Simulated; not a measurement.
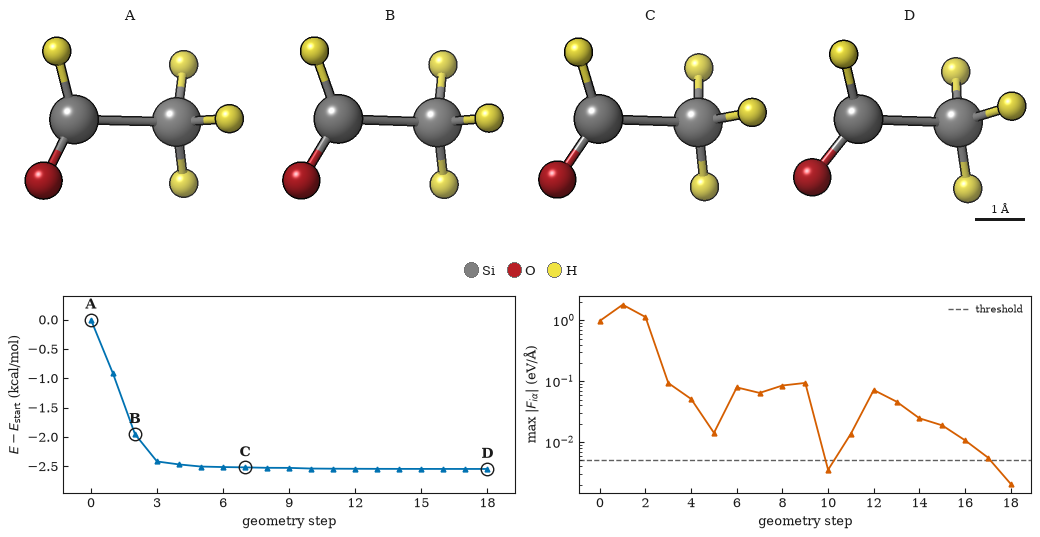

Frames of a relaxation of Si2H4O, marked on the history of the run. The picture is a ball-and-stick view, seen from a free direction.

It is one of the separated products of a reaction.

All numbers below come from RKS PBE0-D4/def2-TZVP. Settings: force threshold 0.005 eV/Å; at most 200 steps.

Describe the path.

The largest move after the best rigid fit is that of the O atom, 0.48 Å. Largest moves by element: O 0.48 Å, H 0.35 Å, Si 0.15 Å. Among the contacts that change: O–Si 1.539 → 1.521 Å, H–Si 1.501 → 1.496 Å, H–Si 1.486 → 1.481 Å. Among the angles between lasting bonds that change: H–Si–Si 111.1° → 114.4°, Si–Si–H 110.4° → 108.2°. Among other motions, groups turn about Si–Si by about 30°. After 18 geometry steps the energy has fallen by 2.54 kcal/mol. The largest force component goes from 0.98 to 0.0021 eV/Å. The forces were under the threshold at step 10 (counted from 0), but the run went on from there. From step 0 to 2: a Si atom moves most (0.14 Å), energy −1.95 kcal/mol. From step 2 to 7: the O atom moves most (0.21 Å), energy −0.57 kcal/mol. From step 7 to 18: an H atom moves most (0.21 Å), energy −0.03 kcal/mol.

The PBE0-D4/def2-TZVP relaxation behind this (7 atoms in its input) took 11 s of wall time on 4 threads of Intel Xeon Platinum 8488C. Launch command: `dft run in.yaml --threads 4 --pin off --events-out ev --progress --plain --max-ram 9574MiB`. The host was shared, so the time is rough. The program was a development build.
